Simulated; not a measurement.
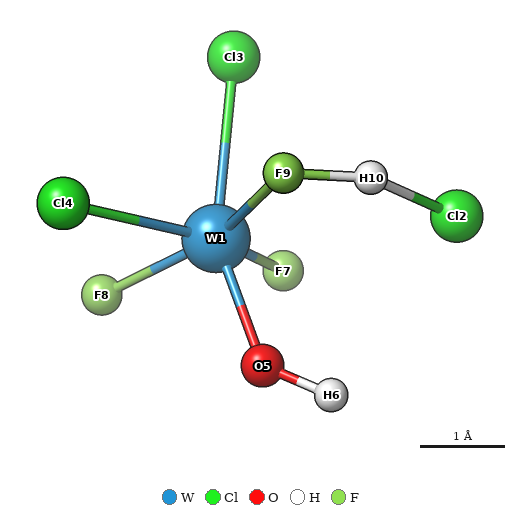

**Figure 1.** The input geometry (ball-and-stick view, seen at a tilt; atoms are numbered from 1 in the order of the input). Sticks mark near contacts.

**Run report: WH2Cl3OF3, molecular dynamics (part 1 of 3)**

System: WH2Cl3OF3.
Method: RHF/def2-SVP.

It belongs to a series of runs on one base structure; here: dynamics from the highest image of the converged band. Figures and captions count atoms from 1; the log counts them from 0 in places.

**Input file**
```yaml
crystal:
  periodic: [false, false, false]
  atoms:
    - { symbol: W, position_ang: [0.102203, 0.191968, -0.202057] }
    - { symbol: Cl, position_ang: [0.455256, -0.598634, 2.608382] }
    - { symbol: Cl, position_ang: [2.36121, -0.078093, -0.227436] }
    - { symbol: Cl, position_ang: [0.206968, 2.224694, -1.295371] }
    - { symbol: O, position_ang: [-1.497101, 0.374511, 0.596605] }
    - { symbol: H, position_ang: [-1.85323, 0.257039, 1.474513] }
    - { symbol: F, position_ang: [0.01867, -1.647235, -0.158743] }
    - { symbol: F, position_ang: [-0.483037, -0.236142, -1.884307] }
    - { symbol: F, position_ang: [0.63413, 1.594091, 1.31296] }
    - { symbol: H, position_ang: [0.682229, 0.888401, 2.143055] }
basis:
  gaussian: { orbitals: def2-SVP }
hamiltonian:
  xc: hf
md:
  timestep: 0.5
  n_steps: 200
  ensemble: nve
  temperature: 100.0
  initial_velocities: maxwell_boltzmann
  seed: 5877
```

Run on 4 threads of Arm Neoverse V1, 24 GiB of memory available, shared host.

Run as:
```bash
dft run input.yaml --threads 4 --pin off --max-ram 5120MiB --backend cpu --events-out ev --progress --plain --runs-dir out
```

**Log**
```
Engine: dft, aarch64-unknown-linux-gnu
Functional definition: HF
  exchange = exact_x
  correlation = 0
1541 factors; integrals over basis functions are off by at most 3.1e-4 eV
mean field evaluation 1: about -49474.2709 eV, gradient 7.6e1 eV
mean field evaluation 2: about -49474.5725 eV, gradient 7.6e1 eV
mean field evaluation 4: about -49486.3665 eV, gradient 7.1e0 eV
mean field evaluation 8: about -49486.5287 eV, gradient 9.3e-1 eV
mean field -49486.53463923 eV, -1818.5966048139 hartree, gradient 1.6e-5 eV, S^2 0.000000; 0 other end points of the search recorded, 0 dependent functions left out
the calculation of the forces begins
reference -49486.53463923 eV, -1818.5966048139 hartree; 51, 51 occupied and 101, 101 virtual orbitals, 1541 factors
md step     0: t =     0.00 fs  T =   100.0 K  F+E_penalty+E_count = -49486.53463923 eV  E_kin = 0.103408 eV  conserved = -49486.43123123 eV  (44 SCF iters)
these checks for a lower state are left out or cut short: starts, cluster_reference, orbital_swaps, neighbouring_geometries, increment
1541 factors; integrals over basis functions are off by at most 3.0e-4 eV
mean field evaluation 16: about -49486.0182 eV, gradient 2.7e0 eV
mean field -49486.53245926 eV, -1818.5965247015 hartree, gradient 2.5e-5 eV, S^2 0.000000; 0 other end points of the search recorded, 0 dependent functions left out
the calculation of the forces begins
reference -49486.53245926 eV, -1818.5965247015 hartree; 51, 51 occupied and 101, 101 virtual orbitals, 1541 factors
md step     1: t =     0.50 fs  T =    97.9 K  F+E_penalty+E_count = -49486.53245926 eV  E_kin = 0.101277 eV  conserved = -49486.43118250 eV  (46 SCF iters)
[... from here on the SCF iterations and repeated set-up lines of each step are left out, up to the last step ...]
md step     2: t =     1.00 fs  T =    93.0 K  F+E_penalty+E_count = -49486.52719137 eV  E_kin = 0.096171 eV  conserved = -49486.43102029 eV  (46 SCF iters)
md step     3: t =     1.50 fs  T =    87.5 K  F+E_penalty+E_count = -49486.52136796 eV  E_kin = 0.090527 eV  conserved = -49486.43084111 eV  (46 SCF iters)
md step     4: t =     2.00 fs  T =    84.1 K  F+E_penalty+E_count = -49486.51773891 eV  E_kin = 0.086972 eV  conserved = -49486.43076729 eV  (46 SCF iters)
md step     5: t =     2.50 fs  T =    83.7 K  F+E_penalty+E_count = -49486.51743809 eV  E_kin = 0.086587 eV  conserved = -49486.43085146 eV  (46 SCF iters)
md step     6: t =     3.00 fs  T =    85.3 K  F+E_penalty+E_count = -49486.51920195 eV  E_kin = 0.088171 eV  conserved = -49486.43103128 eV  (45 SCF iters)
md step     7: t =     3.50 fs  T =    86.2 K  F+E_penalty+E_count = -49486.52029285 eV  E_kin = 0.089110 eV  conserved = -49486.43118278 eV  (45 SCF iters)
md step     8: t =     4.00 fs  T =    84.3 K  F+E_penalty+E_count = -49486.51836081 eV  E_kin = 0.087145 eV  conserved = -49486.43121534 eV  (46 SCF iters)
md step     9: t =     4.50 fs  T =    79.0 K  F+E_penalty+E_count = -49486.51284526 eV  E_kin = 0.081723 eV  conserved = -49486.43112225 eV  (45 SCF iters)
md step    10: t =     5.00 fs  T =    71.7 K  F+E_penalty+E_count = -49486.50512837 eV  E_kin = 0.074165 eV  conserved = -49486.43096373 eV  (46 SCF iters)
md step    11: t =     5.50 fs  T =    64.6 K  F+E_penalty+E_count = -49486.49764027 eV  E_kin = 0.066820 eV  conserved = -49486.43082058 eV  (46 SCF iters)
md step    12: t =     6.00 fs  T =    59.8 K  F+E_penalty+E_count = -49486.49260375 eV  E_kin = 0.061848 eV  conserved = -49486.43075582 eV  (46 SCF iters)
md step    13: t =     6.50 fs  T =    58.2 K  F+E_penalty+E_count = -49486.49102982 eV  E_kin = 0.060234 eV  conserved = -49486.43079556 eV  (46 SCF iters)
md step    14: t =     7.00 fs  T =    59.4 K  F+E_penalty+E_count = -49486.49229742 eV  E_kin = 0.061374 eV  conserved = -49486.43092364 eV  (46 SCF iters)
md step    15: t =     7.50 fs  T =    61.3 K  F+E_penalty+E_count = -49486.49442099 eV  E_kin = 0.063338 eV  conserved = -49486.43108344 eV  (46 SCF iters)
md step    16: t =     8.00 fs  T =    61.7 K  F+E_penalty+E_count = -49486.49495029 eV  E_kin = 0.063755 eV  conserved = -49486.43119491 eV  (46 SCF iters)
md step    17: t =     8.50 fs  T =    59.0 K  F+E_penalty+E_count = -49486.49222530 eV  E_kin = 0.061037 eV  conserved = -49486.43118854 eV  (46 SCF iters)
md step    18: t =     9.00 fs  T =    53.5 K  F+E_penalty+E_count = -49486.48642701 eV  E_kin = 0.055375 eV  conserved = -49486.43105239 eV  (46 SCF iters)
md step    19: t =     9.50 fs  T =    47.2 K  F+E_penalty+E_count = -49486.47970335 eV  E_kin = 0.048842 eV  conserved = -49486.43086149 eV  (71 SCF iters)
md step    20: t =    10.00 fs  T =    42.8 K  F+E_penalty+E_count = -49486.47499021 eV  E_kin = 0.044248 eV  conserved = -49486.43074233 eV  (46 SCF iters)
md step    21: t =    10.50 fs  T =    41.9 K  F+E_penalty+E_count = -49486.47410082 eV  E_kin = 0.043321 eV  conserved = -49486.43077983 eV  (46 SCF iters)
md step    22: t =    11.00 fs  T =    44.0 K  F+E_penalty+E_count = -49486.47646555 eV  E_kin = 0.045521 eV  conserved = -49486.43094472 eV  (45 SCF iters)
md step    23: t =    11.50 fs  T =    46.8 K  F+E_penalty+E_count = -49486.47956019 eV  E_kin = 0.048440 eV  conserved = -49486.43112018 eV  (45 SCF iters)
md step    24: t =    12.00 fs  T =    47.8 K  F+E_penalty+E_count = -49486.48065574 eV  E_kin = 0.049460 eV  conserved = -49486.43119559 eV  (46 SCF iters)
md step    25: t =    12.50 fs  T =    45.8 K  F+E_penalty+E_count = -49486.47851267 eV  E_kin = 0.047375 eV  conserved = -49486.43113811 eV  (45 SCF iters)
md step    26: t =    13.00 fs  T =    41.5 K  F+E_penalty+E_count = -49486.47393441 eV  E_kin = 0.042941 eV  conserved = -49486.43099306 eV  (45 SCF iters)
md step    27: t =    13.50 fs  T =    37.0 K  F+E_penalty+E_count = -49486.46911541 eV  E_kin = 0.038275 eV  conserved = -49486.43084040 eV  (45 SCF iters)
md step    28: t =    14.00 fs  T =    34.5 K  F+E_penalty+E_count = -49486.46641045 eV  E_kin = 0.035659 eV  conserved = -49486.43075114 eV  (45 SCF iters)
md step    29: t =    14.50 fs  T =    35.2 K  F+E_penalty+E_count = -49486.46720840 eV  E_kin = 0.036446 eV  conserved = -49486.43076240 eV  (45 SCF iters)
md step    30: t =    15.00 fs  T =    39.1 K  F+E_penalty+E_count = -49486.47132874 eV  E_kin = 0.040459 eV  conserved = -49486.43087010 eV  (45 SCF iters)
md step    31: t =    15.50 fs  T =    44.5 K  F+E_penalty+E_count = -49486.47709301 eV  E_kin = 0.046065 eV  conserved = -49486.43102846 eV  (45 SCF iters)
md step    32: t =    16.00 fs  T =    49.2 K  F+E_penalty+E_count = -49486.48205578 eV  E_kin = 0.050893 eV  conserved = -49486.43116272 eV  (45 SCF iters)
md step    33: t =    16.50 fs  T =    51.2 K  F+E_penalty+E_count = -49486.48418340 eV  E_kin = 0.052986 eV  conserved = -49486.43119702 eV  (45 SCF iters)
md step    34: t =    17.00 fs  T =    50.2 K  F+E_penalty+E_count = -49486.48301193 eV  E_kin = 0.051912 eV  conserved = -49486.43109954 eV  (46 SCF iters)
md step    35: t =    17.50 fs  T =    47.5 K  F+E_penalty+E_count = -49486.48009014 eV  E_kin = 0.049170 eV  conserved = -49486.43091978 eV  (45 SCF iters)
md step    36: t =    18.00 fs  T =    45.8 K  F+E_penalty+E_count = -49486.47818351 eV  E_kin = 0.047409 eV  conserved = -49486.43077436 eV  (46 SCF iters)
md step    37: t =    18.50 fs  T =    47.1 K  F+E_penalty+E_count = -49486.47950242 eV  E_kin = 0.048735 eV  conserved = -49486.43076755 eV  (45 SCF iters)
md step    38: t =    19.00 fs  T =    51.5 K  F+E_penalty+E_count = -49486.48415058 eV  E_kin = 0.053245 eV  conserved = -49486.43090530 eV  (45 SCF iters)
md step    39: t =    19.50 fs  T =    57.0 K  F+E_penalty+E_count = -49486.49003491 eV  E_kin = 0.058944 eV  conserved = -49486.43109060 eV  (46 SCF iters)
md step    40: t =    20.00 fs  T =    61.0 K  F+E_penalty+E_count = -49486.49431043 eV  E_kin = 0.063107 eV  conserved = -49486.43120357 eV  (47 SCF iters)
md step    41: t =    20.50 fs  T =    61.9 K  F+E_penalty+E_count = -49486.49519709 eV  E_kin = 0.064012 eV  conserved = -49486.43118539 eV  (46 SCF iters)
md step    42: t =    21.00 fs  T =    59.8 K  F+E_penalty+E_count = -49486.49291554 eV  E_kin = 0.061856 eV  conserved = -49486.43105914 eV  (45 SCF iters)
md step    43: t =    21.50 fs  T =    56.6 K  F+E_penalty+E_count = -49486.48937912 eV  E_kin = 0.058483 eV  conserved = -49486.43089637 eV  (46 SCF iters)
md step    44: t =    22.00 fs  T =    54.5 K  F+E_penalty+E_count = -49486.48710841 eV  E_kin = 0.056337 eV  conserved = -49486.43077175 eV  (46 SCF iters)
md step    45: t =    22.50 fs  T =    55.4 K  F+E_penalty+E_count = -49486.48805745 eV  E_kin = 0.057324 eV  conserved = -49486.43073354 eV  (46 SCF iters)
md step    46: t =    23.00 fs  T =    60.0 K  F+E_penalty+E_count = -49486.49283595 eV  E_kin = 0.062044 eV  conserved = -49486.43079223 eV  (46 SCF iters)
md step    47: t =    23.50 fs  T =    67.3 K  F+E_penalty+E_count = -49486.50053949 eV  E_kin = 0.069620 eV  conserved = -49486.43091914 eV  (46 SCF iters)
md step    48: t =    24.00 fs  T =    75.6 K  F+E_penalty+E_count = -49486.50921712 eV  E_kin = 0.078165 eV  conserved = -49486.43105215 eV  (46 SCF iters)
md step    49: t =    24.50 fs  T =    82.9 K  F+E_penalty+E_count = -49486.51685828 eV  E_kin = 0.085741 eV  conserved = -49486.43111691 eV  (45 SCF iters)
md step    50: t =    25.00 fs  T =    88.5 K  F+E_penalty+E_count = -49486.52255607 eV  E_kin = 0.091493 eV  conserved = -49486.43106276 eV  (45 SCF iters)
md step    51: t =    25.50 fs  T =    93.2 K  F+E_penalty+E_count = -49486.52725875 eV  E_kin = 0.096352 eV  conserved = -49486.43090703 eV  (71 SCF iters)
md step    52: t =    26.00 fs  T =    99.3 K  F+E_penalty+E_count = -49486.53346795 eV  E_kin = 0.102722 eV  conserved = -49486.43074557 eV  (45 SCF iters)
md step    53: t =    26.50 fs  T =   109.3 K  F+E_penalty+E_count = -49486.54376131 eV  E_kin = 0.113060 eV  conserved = -49486.43070174 eV  (45 SCF iters)
md step    54: t =    27.00 fs  T =   123.9 K  F+E_penalty+E_count = -49486.55895271 eV  E_kin = 0.128120 eV  conserved = -49486.43083317 eV  (45 SCF iters)
md step    55: t =    27.50 fs  T =   141.3 K  F+E_penalty+E_count = -49486.57724826 eV  E_kin = 0.146167 eV  conserved = -49486.43108167 eV  (45 SCF iters)
md step    56: t =    28.00 fs  T =   158.4 K  F+E_penalty+E_count = -49486.59511047 eV  E_kin = 0.163792 eV  conserved = -49486.43131876 eV  (45 SCF iters)
md step    57: t =    28.50 fs  T =   171.9 K  F+E_penalty+E_count = -49486.60920017 eV  E_kin = 0.177769 eV  conserved = -49486.43143107 eV  (45 SCF iters)
md step    58: t =    29.00 fs  T =   180.6 K  F+E_penalty+E_count = -49486.61810926 eV  E_kin = 0.186734 eV  conserved = -49486.43137481 eV  (45 SCF iters)
md step    59: t =    29.50 fs  T =   185.5 K  F+E_penalty+E_count = -49486.62304020 eV  E_kin = 0.191866 eV  conserved = -49486.43117418 eV  (46 SCF iters)
md step    60: t =    30.00 fs  T =   190.0 K  F+E_penalty+E_count = -49486.62739957 eV  E_kin = 0.196500 eV  conserved = -49486.43089991 eV  (45 SCF iters)
md step    61: t =    30.50 fs  T =   198.2 K  F+E_penalty+E_count = -49486.63564385 eV  E_kin = 0.204995 eV  conserved = -49486.43064931 eV  (46 SCF iters)
md step    62: t =    31.00 fs  T =   213.9 K  F+E_penalty+E_count = -49486.65171586 eV  E_kin = 0.221188 eV  conserved = -49486.43052758 eV  (46 SCF iters)
md step    63: t =    31.50 fs  T =   238.7 K  F+E_penalty+E_count = -49486.67744007 eV  E_kin = 0.246831 eV  conserved = -49486.43060866 eV  (46 SCF iters)
md step    64: t =    32.00 fs  T =   271.4 K  F+E_penalty+E_count = -49486.71148634 eV  E_kin = 0.280602 eV  conserved = -49486.43088468 eV  (46 SCF iters)
md step    65: t =    32.50 fs  T =   307.9 K  F+E_penalty+E_count = -49486.74959923 eV  E_kin = 0.318352 eV  conserved = -49486.43124768 eV  (46 SCF iters)
md step    66: t =    33.00 fs  T =   343.1 K  F+E_penalty+E_count = -49486.78629898 eV  E_kin = 0.354762 eV  conserved = -49486.43153656 eV  (46 SCF iters)
md step    67: t =    33.50 fs  T =   373.0 K  F+E_penalty+E_count = -49486.81730763 eV  E_kin = 0.385674 eV  conserved = -49486.43163346 eV  (46 SCF iters)
md step    68: t =    34.00 fs  T =   396.2 K  F+E_penalty+E_count = -49486.84126589 eV  E_kin = 0.409723 eV  conserved = -49486.43154325 eV  (46 SCF iters)
md step    69: t =    34.50 fs  T =   414.1 K  F+E_penalty+E_count = -49486.85967855 eV  E_kin = 0.428254 eV  conserved = -49486.43142503 eV  (45 SCF iters)
md step    70: t =    35.00 fs  T =   429.1 K  F+E_penalty+E_count = -49486.87505140 eV  E_kin = 0.443747 eV  conserved = -49486.43130427 eV  (46 SCF iters)
md step    71: t =    35.50 fs  T =   443.1 K  F+E_penalty+E_count = -49486.88943040 eV  E_kin = 0.458178 eV  conserved = -49486.43125224 eV  (46 SCF iters)
md step    72: t =    36.00 fs  T =   457.0 K  F+E_penalty+E_count = -49486.90381449 eV  E_kin = 0.472608 eV  conserved = -49486.43120650 eV  (45 SCF iters)
md step    73: t =    36.50 fs  T =   471.9 K  F+E_penalty+E_count = -49486.91908322 eV  E_kin = 0.487981 eV  conserved = -49486.43110210 eV  (45 SCF iters)
md step    74: t =    37.00 fs  T =   489.3 K  F+E_penalty+E_count = -49486.93695462 eV  E_kin = 0.506014 eV  conserved = -49486.43094054 eV  (46 SCF iters)
md step    75: t =    37.50 fs  T =   511.7 K  F+E_penalty+E_count = -49486.95997250 eV  E_kin = 0.529181 eV  conserved = -49486.43079161 eV  (46 SCF iters)
md step    76: t =    38.00 fs  T =   541.3 K  F+E_penalty+E_count = -49486.99050430 eV  E_kin = 0.559709 eV  conserved = -49486.43079497 eV  (46 SCF iters)
md step    77: t =    38.50 fs  T =   578.5 K  F+E_penalty+E_count = -49487.02912693 eV  E_kin = 0.598205 eV  conserved = -49486.43092154 eV  (46 SCF iters)
md step    78: t =    39.00 fs  T =   621.5 K  F+E_penalty+E_count = -49487.07388524 eV  E_kin = 0.642660 eV  conserved = -49486.43122482 eV  (46 SCF iters)
md step    79: t =    39.50 fs  T =   665.7 K  F+E_penalty+E_count = -49487.12001499 eV  E_kin = 0.688379 eV  conserved = -49486.43163619 eV  (46 SCF iters)
md step    80: t =    40.00 fs  T =   705.0 K  F+E_penalty+E_count = -49487.16109146 eV  E_kin = 0.729076 eV  conserved = -49486.43201504 eV  (46 SCF iters)
md step    81: t =    40.50 fs  T =   734.0 K  F+E_penalty+E_count = -49487.19124224 eV  E_kin = 0.759060 eV  conserved = -49486.43218240 eV  (46 SCF iters)
md step    82: t =    41.00 fs  T =   750.3 K  F+E_penalty+E_count = -49487.20788159 eV  E_kin = 0.775877 eV  conserved = -49486.43200459 eV  (46 SCF iters)
md step    83: t =    41.50 fs  T =   756.4 K  F+E_penalty+E_count = -49487.21368927 eV  E_kin = 0.782190 eV  conserved = -49486.43149918 eV  (73 SCF iters)
md step    84: t =    42.00 fs  T =   759.5 K  F+E_penalty+E_count = -49487.21624632 eV  E_kin = 0.785353 eV  conserved = -49486.43089316 eV  (46 SCF iters)
md step    85: t =    42.50 fs  T =   767.9 K  F+E_penalty+E_count = -49487.22457950 eV  E_kin = 0.794049 eV  conserved = -49486.43053089 eV  (46 SCF iters)
md step    86: t =    43.00 fs  T =   786.6 K  F+E_penalty+E_count = -49487.24406229 eV  E_kin = 0.813417 eV  conserved = -49486.43064523 eV  (46 SCF iters)
md step    87: t =    43.50 fs  T =   814.1 K  F+E_penalty+E_count = -49487.27301197 eV  E_kin = 0.841837 eV  conserved = -49486.43117450 eV  (45 SCF iters)
md step    88: t =    44.00 fs  T =   843.0 K  F+E_penalty+E_count = -49487.30358650 eV  E_kin = 0.871776 eV  conserved = -49486.43181002 eV  (45 SCF iters)
md step    89: t =    44.50 fs  T =   864.6 K  F+E_penalty+E_count = -49487.32631637 eV  E_kin = 0.894091 eV  conserved = -49486.43222519 eV  (44 SCF iters)
```

Timing: the run behind this (10 atoms in its input) took 9.1 min of wall time on 4 threads of Arm Neoverse V1. The machine was shared, so the time is rough. The program was a development build.
